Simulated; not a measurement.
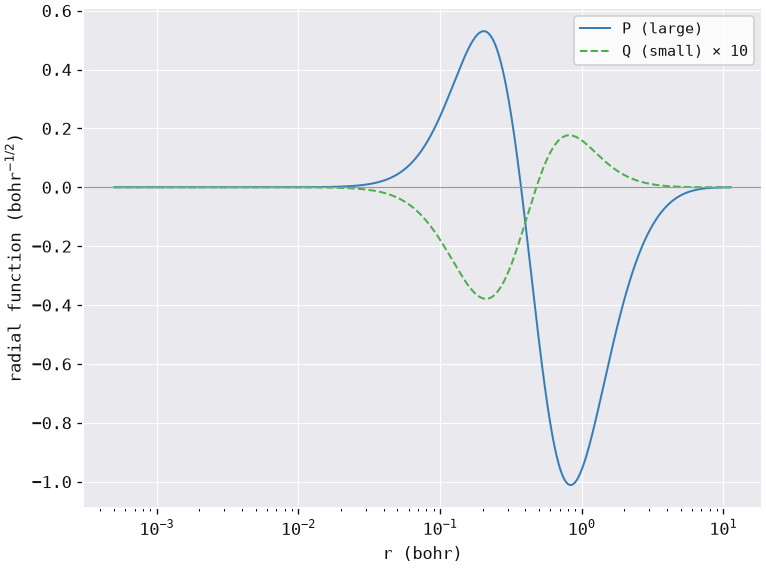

The Fm⁺ ion; electrons: [Rn] 5f12 7s1 (open shells shared over both j by 2j + 1). Theory: Dirac Kohn-Sham, PBE, spin-unpolarised, spherical densities, point nucleus (computed with the in-house radial solver).

The plot shows the large and small radial components of the 5f7/2 spinor.

Q: What does the plot show?

Answer: The spinor has κ = −4: the large component has l = 3 and 1 radial node (r = 0.373 bohr), the small one has l = 4. The small component carries 0.049 % of the norm; ⟨r⟩ = 1.14 bohr and the eigenvalue is −10.8 eV.

Timing: the run behind this took 0.22 s (wall time) on one thread of Arm Neoverse V2. The host was shared, so the time is rough.
